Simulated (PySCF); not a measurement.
C5H4AlClO2 (SMILES C#CC1=C(Cl)[O][AlH2-][O+]=C1)

```yaml
atoms:
  - { symbol: C, position_ang: [3.0002, -1.3088, -0.4541] }
  - { symbol: C, position_ang: [1.9057, -0.8420, -0.3014] }
  - { symbol: C, position_ang: [0.6134, -0.2912, -0.1262] }
  - { symbol: C, position_ang: [0.2922, 0.4817, 1.0045] }
  - { symbol: Cl, position_ang: [1.5308, 0.7369, 2.1826] }
  - { symbol: O, position_ang: [-0.8220, 0.9996, 1.2251] }
  - { symbol: Al, position_ang: [-2.3898, 0.9917, 0.2626] }
  - { symbol: O, position_ang: [-1.5645, -0.0315, -0.9844] }
  - { symbol: C, position_ang: [-0.3869, -0.4951, -1.0741] }
  - { symbol: H, position_ang: [3.9578, -1.7164, -0.5862] }
  - { symbol: H, position_ang: [-3.4012, 0.1535, 1.0606] }
  - { symbol: H, position_ang: [-2.5964, 2.4195, -0.2695] }
  - { symbol: H, position_ang: [-0.1435, -1.0976, -1.9571] }
```

Geometry: GFN2-xTB.

Level of theory: PBE0/pcSseg-1, SCF density, gas phase, non-relativistic in PySCF 2.14.0.

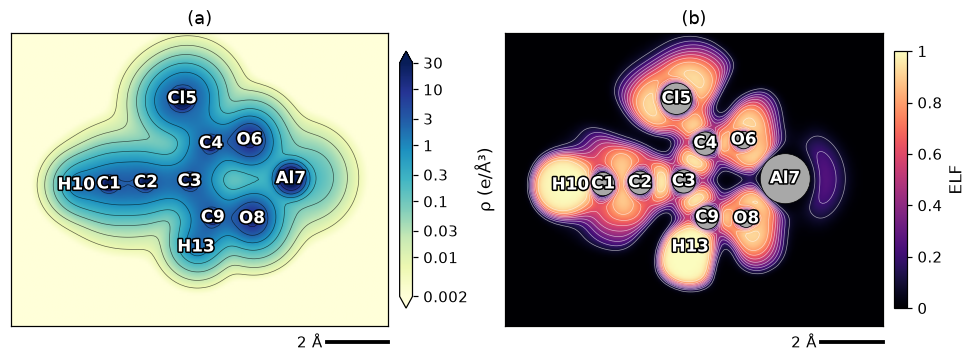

Figure 1. (a) total electron density; (b) ELF on the plane of atoms O6, Al7 and O8. Grey discs cover the atomic cores in the ELF map.

> What does the map show?

The plane passes through C, Cl, O, Al and H nuclei.
C–C (1.20 Å): the density is about 2.7 e/Å³ at the midpoint; the ELF peaks at about 0.85 between the atoms (a short, multiple covalent bond).
C–O (1.25 Å): ρ at the midpoint is about 3 e/Å³; the ELF peaks at about 0.85 between the atoms; a short, strongly polar bond.
C–Cl (1.73 Å): ρ at the midpoint is about 1.5 e/Å³; the ELF peaks at about 0.90 between the atoms; a covalent bond.
Al–O (1.81 Å): the density is about 0.64 e/Å³ at the midpoint; the ELF peaks at about 0.90 in the valence shell of O, 0.6 Å from its nucleus, and is about 0.50 at the midpoint.
C–H (1.05 Å): ρ is about 2.2 e/Å³ halfway; the ELF climbs to about 1 towards the hydrogen, as it does in any bond to H: a covalent bond by its length.
The ELF also peaks beside O8, O6 and Cl5, away from the bonds: lone-pair regions.

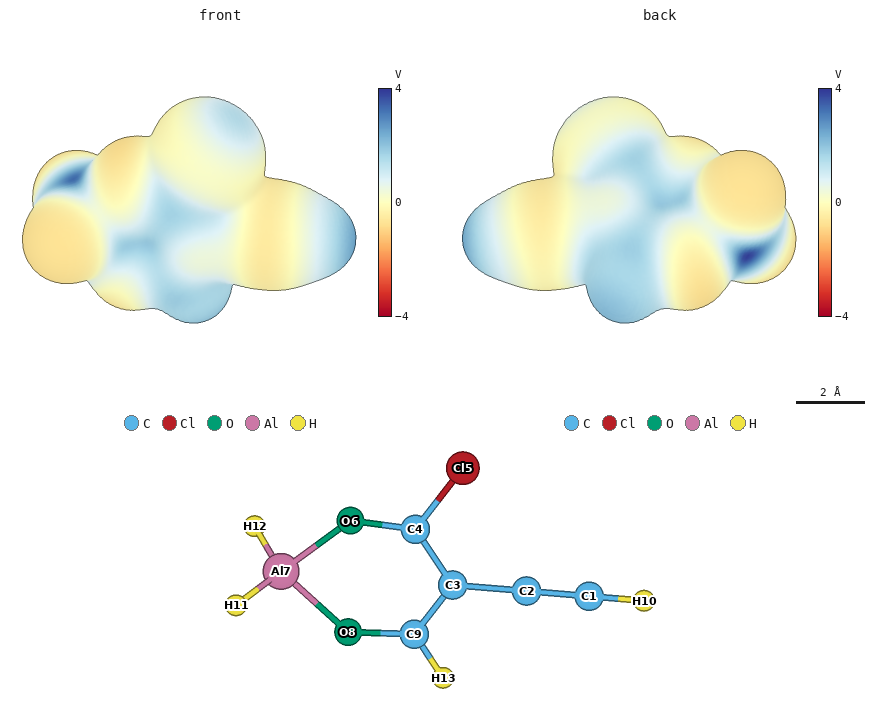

Figure 2. The electrostatic potential painted on the density surface at 0.004 e/bohr³, seen from the front and from behind; red is negative and blue positive. The bare structure is drawn below in the same view.

> Describe the electrostatic potential map.

The most negative region (about −0.7 V) lies over O6, O8, H11 and H12, the most positive (about +3.3 V) over Al7. Cl5 shows a σ-hole: about +1.4 V at the tip opposite its bond, against about −0.1 V on its flanks.

> How polar is the molecule by this calculation?

Its dipole moment is 3.10 D.

The PBE0/pcSseg-1 NMR shielding run behind this (13 atoms in its input) took 75 s of wall time on one thread of Arm Neoverse N1, with a peak memory of 0.83 GiB. The host was shared with other jobs, which can slow a run.
